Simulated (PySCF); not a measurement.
# C2HClF2 (SMILES FC(F)=CCl) at M06-2X/6-31G(d) (spherical functions)

What is the energy change on altering one bond length of C2HClF2 at M06-2X/6-31G* (spherical functions)? The job is set up through a Python script.

The results are computed with PySCF 2.14.0.

3 further runs of the same task are left out: 3 set aside as unsound or not needed.

### Step 1. Starting point

C2HClF2 has 6 atoms, charge 0, and is taken as a singlet. SMILES: `FC(F)=CCl`. Geometry: relaxed at PBE0-D4/def2-TZVP.

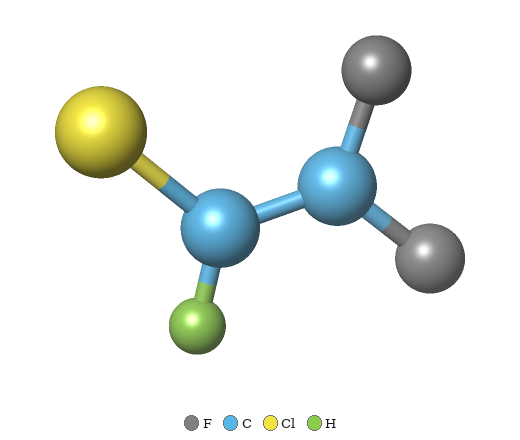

The structure, seen from a chosen angle (fluorine grey, carbon blue, chlorine yellow, hydrogen green).

### Step 2. A single-point energy at M06-2X/6-31G(d) (spherical functions)

The input, start.xyz:

```xyz
6

F      0.901010    -0.810380     1.342040
C      0.267650    -0.562200     0.220370
F      0.192510    -1.632620    -0.522730
C     -0.218360     0.626770    -0.086550
Cl    -1.039010     0.926430    -1.552100
H     -0.103800     1.452000     0.598970
```

The input, job.py:

```python
from pyscf import gto, dft

system = gto.M(
    atom='start.xyz',
    charge=0,
    max_memory=1860,
    basis='6-31g*',
    verbose=3,
    spin=0,
)

mf = dft.RKS(system)
mf.xc = 'm06-2x'
mf.conv_tol = 1e-10
mf.grids.level = 5
mf.kernel()
if not mf.converged:
    mf = mf.newton().run(mf.mo_coeff, mf.mo_occ)

energy = mf.e_tot
print('E(%s) = %.9f' % ('M06-2X', energy))
```

Started as:

```sh
$ OMP_NUM_THREADS=1 python job.py
```

The program printed:

```text
converged SCF energy = -736.510512319771
E(M06-2X) = -736.510512320
```

Run time: 21 s. Hardware: 1 thread of Intel Xeon at 2.70GHz, shared host; peak memory 0.43 GiB.

### Step 3. The distorted shape at the same level

The input, job.py:

```python
from pyscf import gto, dft

system = gto.M(
    atom='''
F      1.840412    -1.868385     2.623078
C      0.643535    -1.399393     0.503429
F      0.501541    -3.422194    -0.900827
C     -0.412641     1.184424    -0.163556
Cl    -1.963444     1.750699    -2.933044
H     -0.196154     2.743882     1.131889
''',
    unit='bohr',
    basis='6-31g*',
    charge=0,
    verbose=3,
    max_memory=1860,
)

mf = dft.RKS(system, xc='m06-2x')
mf.conv_tol = 1e-10
mf.grids.level = 5
mf.kernel()
if not mf.converged:
    mf = mf.newton().run(mf.mo_coeff, mf.mo_occ)

energy = mf.e_tot
print(f'total energy: {energy:.8f} hartree')
```

Started as:

```sh
$ OMP_NUM_THREADS=1 python job.py
```

The program printed:

```text
converged SCF energy = -736.477759359478
total energy: -736.47775936 hartree
```

Run time: 23 s. Hardware: 1 thread of Intel Xeon at 2.70GHz, shared host; peak memory 0.4 GiB.

### Step 4. What came out

Level: M06-2X/6-31G* (spherical functions).

| quantity | value |
| --- | --- |
| first shape: total energy | -736.51051 Eh |
| first shape: dipole moment | 1.06 D |
| first shape: HOMO energy | -8.48 eV |
| first shape: LUMO energy | 1.57 eV |
| first shape: HOMO–LUMO gap | 10.05 eV |
| distorted shape: total energy | -736.47776 Eh |
| distorted shape: dipole moment | 1.00 D |
| distorted shape: HOMO energy | -7.76 eV |
| distorted shape: LUMO energy | 0.47 eV |
| distorted shape: HOMO–LUMO gap | 8.24 eV |
| energy change with the C2–C4 bond stretched from 1.321 to 1.519 Å | 0.891 eV |

In words: With the C2–C4 bond stretched from 1.321 to 1.519 Å the energy rises by 0.89 eV (20.6 kcal/mol). The first shape isn't relaxed at this level, so the change isn't measured from a minimum. Mulliken charges (first shape) run from -0.44 on C4 to +0.72 on C2.
